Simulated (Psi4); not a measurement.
Single-point calculation, with input and output: SnF4

The run: single-point calculation of SnF4. Method and program: wB97X/def2-SVP, RKS, core potentials def2 (Psi4 1.11).

The geometry comes from this level: PBE0-D4/def2-TZVP.

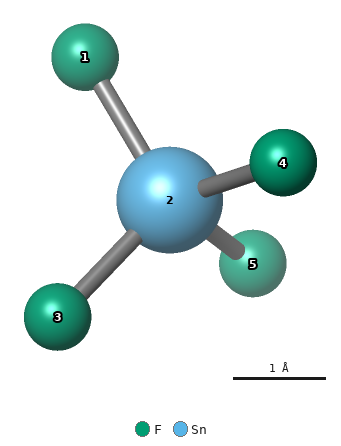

**Figure 1.** The input geometry (ball-and-stick view, seen at a tilt; atoms are numbered from 1 in the order of the input). Sticks mark near contacts.

The input (job.py):
```python
import psi4

psi4.set_memory(2200000000)
psi4.set_num_threads(1)
psi4.core.set_output_file('psi4.out', False)

geom = psi4.geometry("""
F      0.130300    -0.871400     1.656700
Sn     0.009900    -0.014700    -0.008300
F     -1.285400     1.340000     0.078100
F     -0.477600    -1.263800    -1.320800
F      1.672500     0.736200    -0.447200
units angstrom
symmetry c1
""")

psi4.set_options({
    'basis': 'def2-SVP',
    'puream': True,
    'e_convergence': 1e-09,
    'd_convergence': 1e-08,
    'scf_type': 'pk',
    'dft_radial_points': 99,
    'dft_spherical_points': 590,
})

result, w = psi4.energy('wb97x', molecule=geom, return_wfn=True)
psi4.oeprop(w, 'DIPOLE', 'LOWDIN_CHARGES', 'MULLIKEN_CHARGES')
print(f'wb97x energy: {result:.10f} Eh')
```

Hardware: 1 thread of AMD EPYC (Zen 3), 176 GiB of memory available, shared host.

Run as:
```bash
python job.py
```

The program's output:
```
=> Loading Basis Set <=

    Name: DEF2-SVP
    Role: ORBITAL
    Keyword: BASIS

    !!!  WARNING: ECP capability is in beta. Please check occupations closely.  !!!

         ---------------------------------------------------------
                                   SCF
                              RKS Reference
                        1 Threads,   2098 MiB Core
         ---------------------------------------------------------

  ==> Geometry <==

    Molecular point group: c1
    Full point group: C1

    Geometry (in Angstrom), charge = 0, multiplicity = 1:

       Center              X                  Y                   Z               Mass
    ------------   -----------------  -----------------  -----------------  -----------------
         F            0.120380603564    -0.856680603564     1.665000000000    18.998403162730
         SN          -0.000019396436     0.000019396436    -0.000000000000   119.902201630000
         F           -1.295319396436     1.354719396436     0.086400000000    18.998403162730
         F           -0.487519396436    -1.249080603564    -1.312500000000    18.998403162730
         F            1.662580603564     0.750919396436    -0.438900000000    18.998403162730

  Running in c1 symmetry.

  Rotational constants: A =      0.09453  B =      0.09450  C =      0.09450 [cm^-1]
  Rotational constants: A =   2834.04370  B =   2833.17402  C =   2833.10260 [MHz]
  Nuclear repulsion =  307.301543135868371

  Charge       = 0
  Multiplicity = 1
  Electrons    = 58
  Nalpha       = 29
  Nbeta        = 29

  ==> Algorithm <==

  SCF Algorithm Type is PK.
  DIIS enabled.
  MOM disabled.
  Fractional occupation disabled.
  Guess Type is SAD.
  Energy threshold   = 1.00e-09
  Density threshold  = 1.00e-08
  Integral threshold = 1.00e-12

  ==> Primary Basis <==

  Basis Set: DEF2-SVP
    Blend: DEF2-SVP
    Number of shells: 34
    Number of basis functions: 82
    Number of Cartesian functions: 88
    Spherical Harmonics?: true
    Max angular momentum: 2

  Core potential: DEF2-SVP
    Number of shells: 4
    Number of ECP primitives: 18
    Number of ECP core electrons: 28
    Max angular momentum: 3

  ==> DFT Potential <==

   => LibXC <=

    Version 7.1.2

   => Composite Functional: WB97X <=

    wB97X Hyb-GGA Exchange-Correlation Functional

    Deriv               =              1
    GGA                 =           TRUE
    Meta                =          FALSE

    Exchange Hybrid     =           TRUE
    MP2 Hybrid          =          FALSE

   => Exchange-Correlation Functionals <=

    1.0000   wB97X range-separated functional

   => Exact (HF) Exchange <=

    0.8423            HF,LR [omega = 0.3000]
    0.1577               HF

   => LibXC Density Thresholds  <==

    XC_HYB_GGA_XC_WB97X:  1.00E-14

   => Molecular Quadrature <=

    Radial Scheme          =       TREUTLER
    Pruning Scheme         =           NONE
    Nuclear Scheme         =       TREUTLER

    Blocking Scheme        =         OCTREE
    BS radius alpha        =              1
    Pruning alpha          =              1
    Radial Points          =             99
    Spherical Points       =            590
    Total Points           =         280508
    Total Blocks           =           2110
    Max Points             =            256
    Max Functions          =             79
    Weights Tolerance      =       1.00E-15

  ==> Integral Setup <==

  Using in-core PK algorithm.
   Calculation information:
      Number of atoms:                   5
      Number of AO shells:              34
      Number of primitives:             71
      Number of atomic orbitals:        88
      Number of basis functions:        82

      Integral cutoff                 1.00e-12
      Number of threads:                 1

  Performing in-core PK
  Using 17375718 doubles for integral storage.
  We computed 146943 shell quartets total.
  Whereas there are 177310 unique shell quartets.

  Computing range-separated integrals for PK
  We computed 146943 wK shell quartets total.
  Whereas there are 177310 wK unique shell quartets.

  ==> DiskJK: Disk-Based J/K Matrices <==

    J tasked:                  Yes
    K tasked:                  Yes
    wK tasked:                 Yes
    Omega:               3.000E-01
    Memory [MiB]:             1125
    Schwarz Cutoff:          1E-12

  Cached 100.0% of DFT collocation blocks in 0.438 [GiB].

  Minimum eigenvalue in the overlap matrix is 4.3652475660E-02.
  Reciprocal condition number of the overlap matrix is 1.3228919901E-02.
    Using symmetric orthogonalization.

  ==> Pre-Iterations <==

  SCF Guess: Superposition of Atomic Densities via on-the-fly atomic UHF (no occupation information).

   -------------------------
    Irrep   Nso     Nmo
   -------------------------
     A         82      82
   -------------------------
    Total      82      82
   -------------------------

  ==> Iterations <==

                        Total Energy        Delta E     RMS |[F,P]|

   @RKS iter SAD:  -610.97327999706670   -6.10973e+02   0.00000e+00
   @RKS iter   1:  -613.15362985442061   -2.18035e+00   9.82015e-03 ADIIS/DIIS
   @RKS iter   2:  -613.08980451538901    6.38253e-02   1.19956e-02 ADIIS/DIIS
   @RKS iter   3:  -613.38832773549348   -2.98523e-01   4.01255e-04 ADIIS/DIIS
   @RKS iter   4:  -613.38875330145072   -4.25566e-04   1.53234e-04 ADIIS/DIIS
   @RKS iter   5:  -613.38881884057628   -6.55391e-05   7.74925e-05 DIIS
   @RKS iter   6:  -613.38883341732219   -1.45767e-05   1.41211e-05 DIIS
   @RKS iter   7:  -613.38883411201641   -6.94694e-07   1.76000e-06 DIIS
   @RKS iter   8:  -613.38883413733015   -2.53137e-08   2.94501e-07 DIIS
   @RKS iter   9:  -613.38883413805172   -7.21570e-10   7.35316e-08 DIIS
   @RKS iter  10:  -613.38883413808924   -3.75167e-11   4.78498e-08 DIIS
   @RKS iter  11:  -613.38883413809435   -5.11591e-12   7.56121e-09 DIIS
  Energy and wave function converged.

  ==> Post-Iterations <==

   Electrons on quadrature grid:
      Ntotal   =   57.9999965460 ; deviation = -3.454e-06

    Orbital Energies [Eh]
    ---------------------

    Doubly Occupied:

       1A    -24.761002     2A    -24.760983     3A    -24.760982
       4A    -24.760975     5A     -5.318314     6A     -3.668834
       7A     -3.668834     8A     -3.668829     9A     -1.330658
      10A     -1.330648    11A     -1.330633    12A     -1.300931
      13A     -1.255642    14A     -1.255637    15A     -1.207008
      16A     -1.206986    17A     -1.206982    18A     -0.697463
      19A     -0.596741    20A     -0.596730    21A     -0.596726
      22A     -0.550284    23A     -0.550276    24A     -0.540230
      25A     -0.540223    26A     -0.540222    27A     -0.537359
      28A     -0.537355    29A     -0.537347

    Virtual:

      30A     -0.042025    31A      0.109473    32A      0.109484
      33A      0.109559    34A      0.240587    35A      0.331684
      36A      0.331691    37A      0.331734    38A      0.480595
      39A      0.480655    40A      0.622298    41A      0.622348
      42A      0.622353    43A      1.240154    44A      1.240183
      45A      1.240192    46A      1.292526    47A      1.292542
      48A      1.292549    49A      1.319679    50A      1.390139
      51A      1.390170    52A      1.390179    53A      1.425606
      54A      1.425667    55A      1.771637    56A      1.772845
      57A      1.772862    58A      1.773130    59A      3.122679
      60A      3.122681    61A      3.122690    62A      3.149918
      63A      3.149921    64A      3.149927    65A      3.157535
      66A      3.157539    67A      3.159947    68A      3.159949
      69A      3.159957    70A      3.206976    71A      3.206977
      72A      3.206998    73A      3.224519    74A      3.286956
      75A      3.287064    76A      3.316633    77A      3.316639
      78A      3.316739    79A     15.507212    80A     15.507282
      81A     15.508026    82A     52.597660

    Final Occupation by Irrep:
              A
    DOCC [    29 ]
    NA   [    29 ]
    NB   [    29 ]

  @RKS Final Energy:  -613.38883413809435

   => Energetics <=

    Nuclear Repulsion Energy =            307.3015431358683713
    One-Electron Energy =               -1545.5993315852044816
    Two-Electron Energy =                 668.0142416819147684
    DFT Exchange-Correlation Energy =     -43.1052873706729116
    Empirical Dispersion Energy =           0.0000000000000000
    VV10 Nonlocal Energy =                  0.0000000000000000
    Total Energy =                       -613.3888341380943530

Computation Completed

Properties will be evaluated at   0.000000,   0.000000,   0.000000 [a0]

Properties computed using the SCF density matrix

 Multipole Moments:

 ------------------------------------------------------------------------------------
     Multipole            Electronic (a.u.)      Nuclear  (a.u.)        Total (a.u.)
 ------------------------------------------------------------------------------------

 L = 1.  Multiply by 2.5417464519 to convert [e a0] to [Debye]
 Dipole X            :         -0.0014954            0.0012756           -0.0002198
 Dipole Y            :          0.0014864           -0.0012756            0.0002109
 Dipole Z            :          0.0000020           -0.0000000            0.0000020
 Magnitude           :                                                    0.0003046

 ------------------------------------------------------------------------------------

	total time  =          9 seconds =       0.15 minutes

Properties will be evaluated at   0.000000,   0.000000,   0.000000 [a0]
OEProp: No title given, name of density matrix used for the following properties is 'SCF density'

 Multipole Moments:

 ------------------------------------------------------------------------------------
     Multipole            Electronic (a.u.)      Nuclear  (a.u.)        Total (a.u.)
 ------------------------------------------------------------------------------------

 L = 1.  Multiply by 2.5417464519 to convert [e a0] to [Debye]
 Dipole X            :         -0.0014954            0.0012756           -0.0002198
 Dipole Y            :          0.0014864           -0.0012756            0.0002109
 Dipole Z            :          0.0000020           -0.0000000            0.0000020
 Magnitude           :                                                    0.0003046

 ------------------------------------------------------------------------------------
  Mulliken Charges: (a.u.)
   Center  Symbol    Alpha    Beta     Spin     Total
       1     F     4.69672  4.69672  0.00000 -0.39343
       2    SN    10.21314 10.21314  0.00000  1.57372
       3     F     4.69671  4.69671  0.00000 -0.39342
       4     F     4.69672  4.69672  0.00000 -0.39343
       5     F     4.69672  4.69672  0.00000 -0.39343

   Total alpha = 29.00000, Total beta = 29.00000, Total charge =  0.00000

  Lowdin Charges: (a.u.)
   Center  Symbol    Alpha    Beta     Spin     Total
       1     F     4.63449  4.63449  0.00000 -0.26897
       2    SN    10.46206 10.46206  0.00000  1.07587
       3     F     4.63448  4.63448  0.00000 -0.26895
       4     F     4.63448  4.63448  0.00000 -0.26897
       5     F     4.63449  4.63449  0.00000 -0.26898

  Total alpha = 29.00000, Total beta = 29.00000, Total charge =  0.00000
```

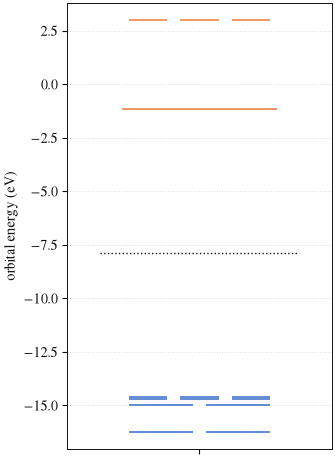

**Figure 2.** Orbital energies near the frontier; the dotted line parts filled from empty levels, and levels within 0.02 eV of each other stand side by side. Highest filled −14.62 eV, lowest empty −1.14 eV, 13.48 eV apart.

Summary:

| quantity | value |
| --- | --- |
| outcome | converged |
| total energy | −613.388834 hartree |
| basis functions | 82 |
| HOMO | −14.62 eV |
| LUMO | −1.14 eV |
| dipole moment | 0.00 D |
| wall time | 10 s |
| peak memory | 0.79 GiB |
